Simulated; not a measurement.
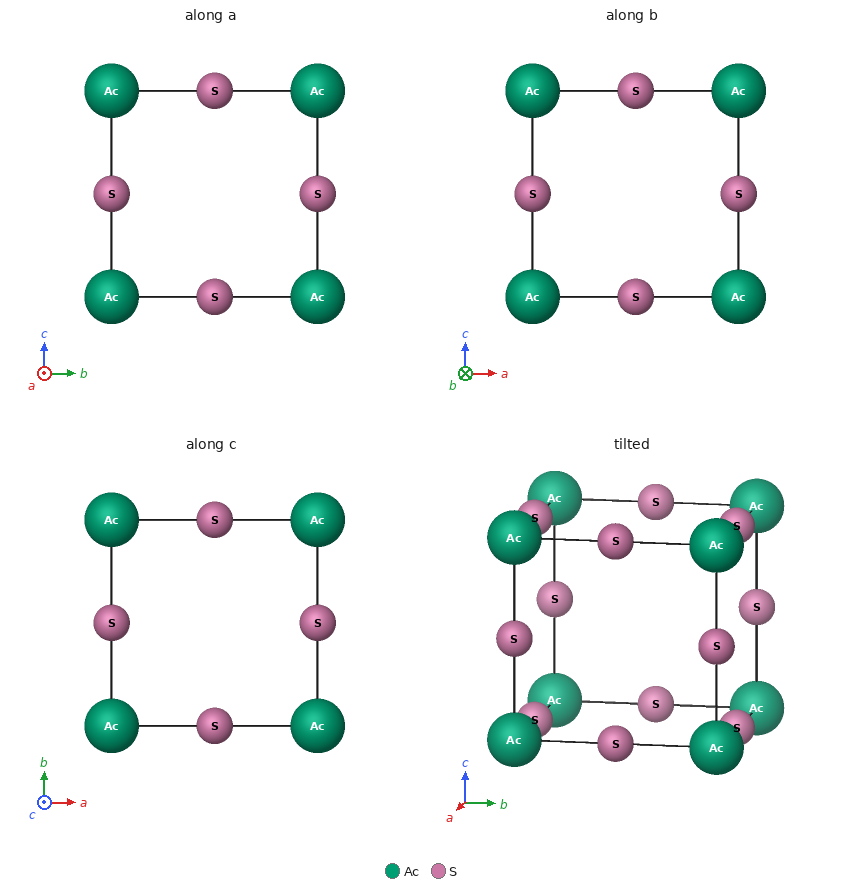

The crystal in a spheres-only representation, seen along the a axis, along the b axis, along the c axis and slightly off an axis. Thin lines show the conventional unit cell, with boundary atoms drawn in all their periodic places.

Lattice parameters: a = 6.3860 Å, b = 6.3860 Å, c = 6.3860 Å, α = 90.000°, β = 90.000°, γ = 90.000°.

Q: From the views, write a CIF with its space group and independent sites.

A:
```cif
data_structure
_symmetry_space_group_name_H-M 'P m -3 m'
_symmetry_Int_Tables_number 221
_cell_length_a 6.3860
_cell_length_b 6.3860
_cell_length_c 6.3860
_cell_angle_alpha 90.000
_cell_angle_beta 90.000
_cell_angle_gamma 90.000
_cell_volume 260.43
loop_
_atom_site_label
_atom_site_type_symbol
_atom_site_symmetry_multiplicity
_atom_site_Wyckoff_symbol
_atom_site_fract_x
_atom_site_fract_y
_atom_site_fract_z
_atom_site_occupancy
Ac1 Ac 1 a 0.0000 0.0000 0.0000 1
S1 S 3 d 0.5000 0.0000 0.0000 1
```

Origin of the cell: a structure type filled with these elements by a generator (whether the compound takes this form wasn't checked). Earlier steps of the study may have refined or changed the cell and positions. An electronic-structure calculation with the program was run on it.

At this level of theory the cell isn't at rest (stretched, at -4 GPa), so its distances can differ from those at equilibrium, the more so the softer the solid.

Run time: the PBEsol single point behind this (4 atoms in its input) took 2.2 s of wall time on 4 threads of Arm Neoverse V2, with a peak memory of 1.1 GiB. The command was `dft run input.yaml --threads 4 --pin off --max-ram 4096MiB --backend cpu --events-out ev --progress --plain --runs-dir out`. The host was shared, so the time is rough. The program was a development build.
